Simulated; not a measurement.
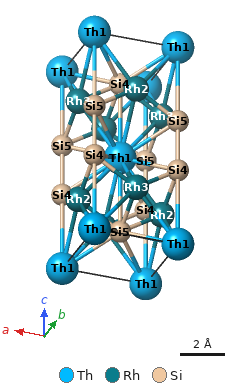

Solid ThSi$_{2}$Rh$_{2}$ (built on the ThCr2Si2 type) (coarse preliminary run), before the relaxation. Style: ball-and-stick. Shown: the conventional cell (2 times the calculation's cell), from a free direction. Lengths and directions refer to the drawn axes.

Case: volume 17.424 Å^3/atom.

Method: DFT PBEsol, scalar-relativistic, plane waves, PAW.

The input:
```yaml
crystal:
  lattice:
    - [-2.0572673421, 2.0572673421, 5.1462213298]
    - [2.0572673421, -2.0572673421, 5.1462213298]
    - [2.0572673421, 2.0572673421, -5.1462213298]
  atoms:
    - { symbol: Th, position: [0.0, 0.0, 0.0] }
    - { symbol: Rh, position: [0.75, 0.25, 0.5] }
    - { symbol: Rh, position: [0.25, 0.75, 0.5] }
    - { symbol: Si, position: [0.37490191, 0.37490191, 0.0] }
    - { symbol: Si, position: [0.62509809, 0.62509809, 0.0] }
basis:
  ecutwfc: 420
  ecutrho_ratio: 4
kpoints:
  mp_grid: { grid: [6, 6, 6] }
hamiltonian:
  xc: pbesol
scf:
  occupations: { method: gaussian, width: 0.05 }
output:
  forces: true
  stress: true
  eigenvalues: true
relax:
  f_tol: 0.04
  max_steps: 40
  cell: { stress_tol: 0.4, fix: [volume] }
```

Command:
```bash
dft run input.yaml --threads 4 --pin off --max-ram 8192MiB --backend cpu --events-out ev --progress --plain --runs-dir out
```

> Where does the relaxation end?

The largest moves relative to the cell, 0.023 Å, are those of Si4 and Si5. Si4 goes along +c. Rh and Th stay in place. The drawn cell changes at constant volume: a = b 4.115 → 4.129 Å (+0.3 %), c 10.292 → 10.222 Å (−0.7 %). Near-neighbour distances that change, for instance: Si4–Si5 2.575 → 2.512 Å, Rh2–Si4 2.426 → 2.439 Å, Th1–Rh2 3.294 → 3.285 Å. The space group stays I4/mmm (No. 139). The energy falls by 7.8 meV per cell of the calculation in 2 accepted moves (3 points after the start). Largest force component: 0.31 eV/Å at the start, 0.013 eV/Å at the end. The pressure goes from −6.35 to −6.91 GPa. The SCF was repeated once at an unchanged geometry on a basis and grid sized afresh for the cell, which shifted the energy by less than 0.05 meV per cell of the calculation at most. The run took 9.6 s on 4 threads of Intel(R) Xeon(R) Platinum 8175M CPU @ 2.50GHz (Skylake/Cascade Lake), with other jobs on the host, peak memory 0.52 GiB.

Step by step:

```tsv
step	E − E(0), meV/atom	largest force component, eV/Å	pressure, GPa	note
0	0.00	0.3144	-6.35	
1	-1.25	0.0836	-6.71	
2	-1.56	0.0133	-6.91	
3	-1.57	0.0133	-6.91	same geometry, new basis
```

Final geometry:

```
CELL_PARAMETERS angstrom
-2.06429 2.06429 5.11125
2.06429 -2.06429 5.11125
2.06429 2.06429 -5.11125
ATOMIC_POSITIONS crystal
Th 0.00000 0.00000 0.00000
Rh 0.75000 0.25000 0.50000
Rh 0.25000 0.75000 0.50000
Si 0.37715 0.37715 0.00000
Si 0.62285 0.62285 0.00000
```
